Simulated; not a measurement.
```sh
dft run in.yaml --threads 2 --pin off --events-out ev --progress --plain --max-ram 4352MiB
```

```yaml
crystal:
  periodic: [false, false, false]
  atoms:
    - {symbol: C, position_ang: [-0.087844, 1.451784, 1.327611]}
    - {symbol: Si, position_ang: [0.066519, -0.147277, 0.926831]}
    - {symbol: O, position_ang: [0.716513, -1.379083, 0.229424]}
    - {symbol: S, position_ang: [0.594015, -2.332268, -2.575882]}
    - {symbol: H, position_ang: [-0.820520, 1.948665, 1.954620]}
    - {symbol: H, position_ang: [0.645018, -1.855056, -1.222969]}
    - {symbol: H, position_ang: [0.383800, -1.105794, -3.076549]}
basis:
  gaussian: {orbitals: "def2-TZVPPD.json"}
total_charge: -1
hamiltonian: {xc: pbe, dispersion: d4}
```

What structure does this define?

It has 7 atoms: 1 carbon, 3 hydrogen, 1 oxygen, 1 sulfur and 1 silicon (CH₃OSSi⁻). Judged by distances it falls into 2 fragments: CHOSi, H2S. The point group is C1. Coordination: 1 C bent; 1 Si bent; 1 S bent.

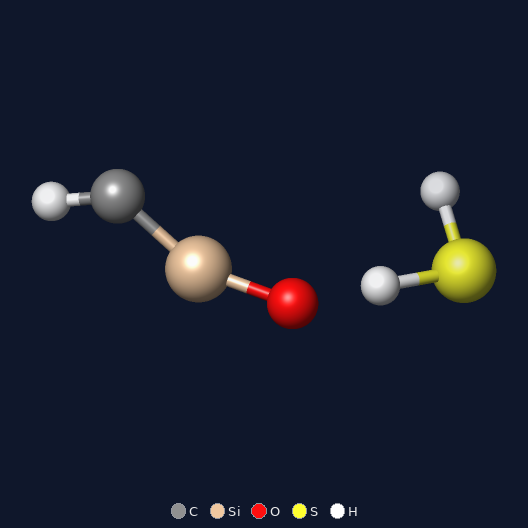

The PBE-D4/def2-TZVPPD run behind this (7 atoms in its input) took 3.1 s of wall time on 2 threads of Arm Neoverse V1. The host was shared, and the program was a development build.
